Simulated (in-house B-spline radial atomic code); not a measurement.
The neptunium ion Np⁸¹⁺ in the configuration [Ne] 3s2. Level of theory: Dirac-Coulomb exchange-only LDA (Slater), spherical fractional occupations, Fermi nucleus, basis-set limit. Computed with an in-house B-spline radial code.

```
Z = 93
electrons = 12.0
configuration = [Ne] 3s2
hamiltonian = dirac
method = lda,
spin_polarised = False
nucleus = fermi
rms_radius = 5.743554869145866
mass_number = 237
atomic_mass = 237.04817164
speed_of_light = 137.035999084
```

Wanted: the radial probability densities P² (large components) of 3s, 2p1/2 and 2p3/2.

2p1/2: outer maximum at 0.0337 bohr, ⟨r⟩ = 0.0443 bohr, 0 nodes, eigenvalue −29.39 keV; 2p3/2: outer maximum at 0.0426 bohr, ⟨r⟩ = 0.0543 bohr, 0 nodes, eigenvalue −25.24 keV; 3s: outer maximum at 0.129 bohr, ⟨r⟩ = 0.134 bohr, 2 nodes, eigenvalue −12.28 keV.

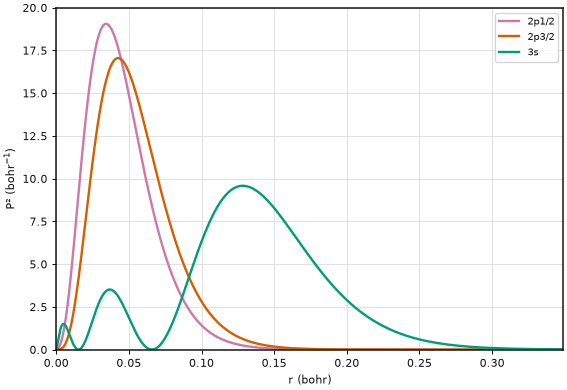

Time and hardware: the calculation behind this took 0.32 s (wall time) on one thread (processor not recorded).
